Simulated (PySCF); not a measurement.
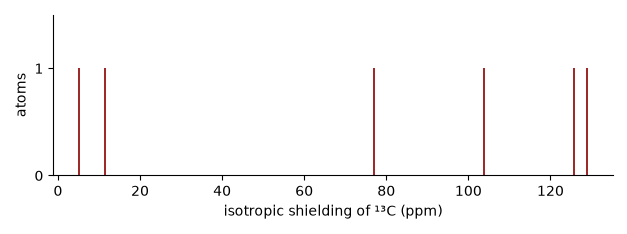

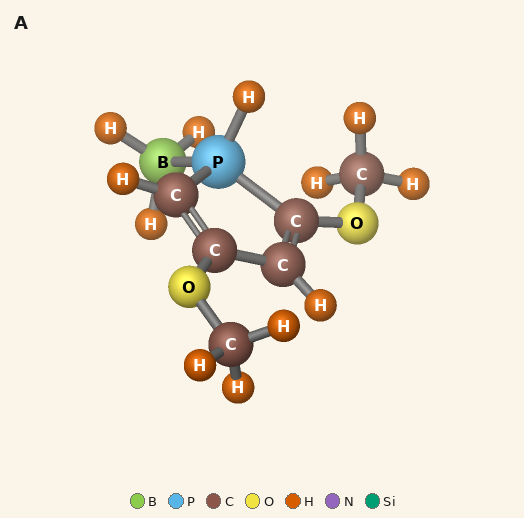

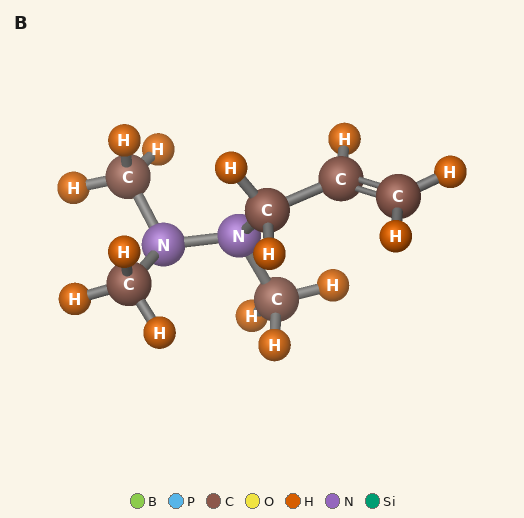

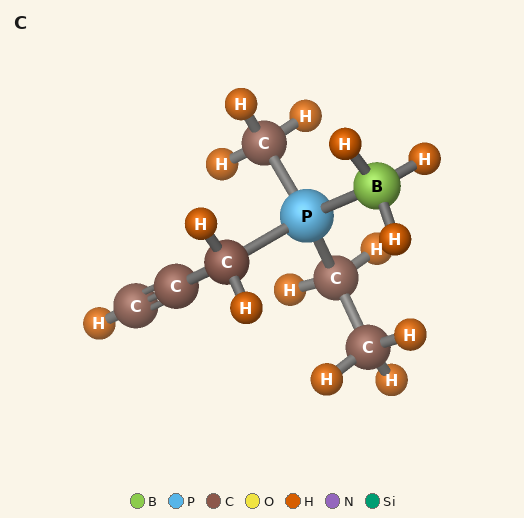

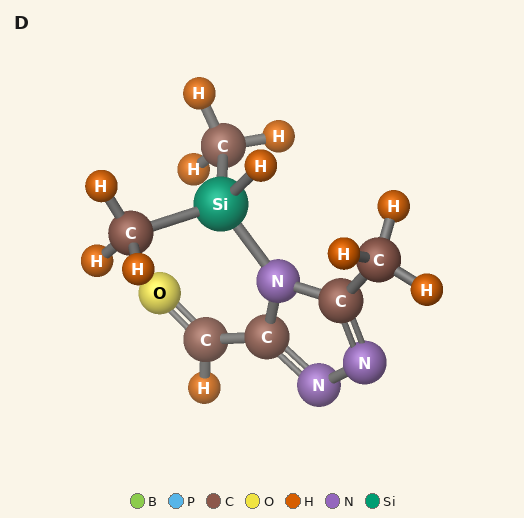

The sticks are computed shieldings of one of the molecules, for one fixed geometry (GFN2-xTB) with near-equal lines merged to their mean. Low shielding means a high chemical shift. Method: GIAO PBE0/pcSseg-1 NMR shielding, non-relativistic, gas phase (PySCF 2.14.0).

> Which molecule gives this pattern?

A, `[BH3-][P@H+]1C=C(OC)C=C1OC`. Its 6 C atoms give lines at 5.0, 11.6, 76.9, 103.8, 125.8, 129.0 ppm.

The geometry is semi-empirical. Around B, P, Si such bond lengths and angles can be off by a tenth of an ångström or more and by several degrees, and values that hang on the shape move with them.

Timing: 4 timed runs behind this (PBE0/pcSseg-1 NMR shielding; inputs of 22 atoms) took 1.7 to 3.1 min of wall time each, on one thread (processor not recorded).
